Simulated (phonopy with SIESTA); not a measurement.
# How the atoms of TiO₂ vibrate

A single layer of TiO₂ with a hexagonal cell, 1.9 Å from its lowest to its highest nuclei. Drawn are two of the zone-centre modes. The arrows give direction and relative size of each atom's displacement. Modes computed with LDA in SIESTA and phonopy by finite displacements in a 1 × 1 × 1 supercell (9 × 9 × 1 k-points for the unit cell).

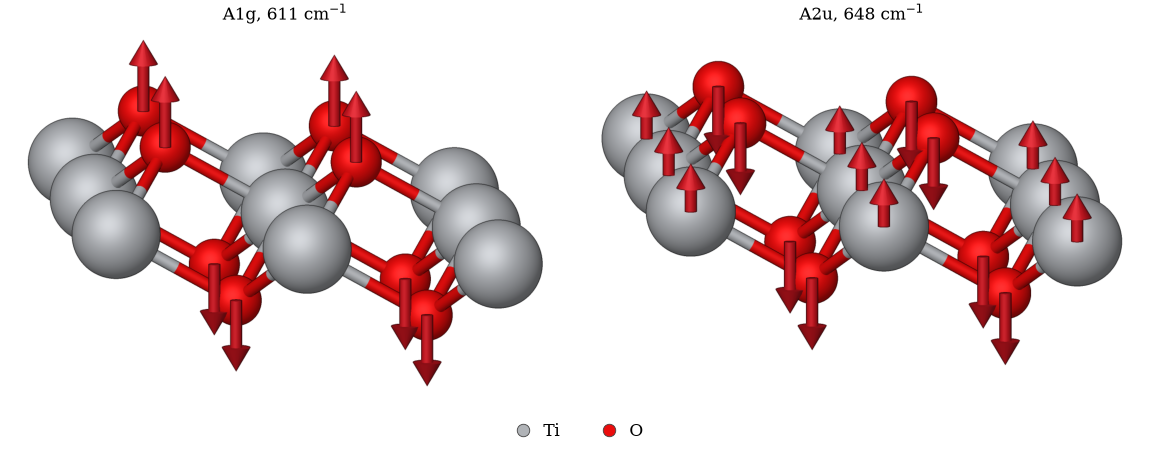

The A1g mode at 611 cm⁻¹: only O atoms move. The A2u mode at 648 cm⁻¹: O has 60 % of the kinetic energy.

Cost of the run (SIESTA, forces on displaced supercells, LDA, TiO2, 3 atoms, k-mesh 9×9×1, basis DZP, supercell 1×1×1): 23 s of wall time on 2 threads of Arm Neoverse V1, shared host.
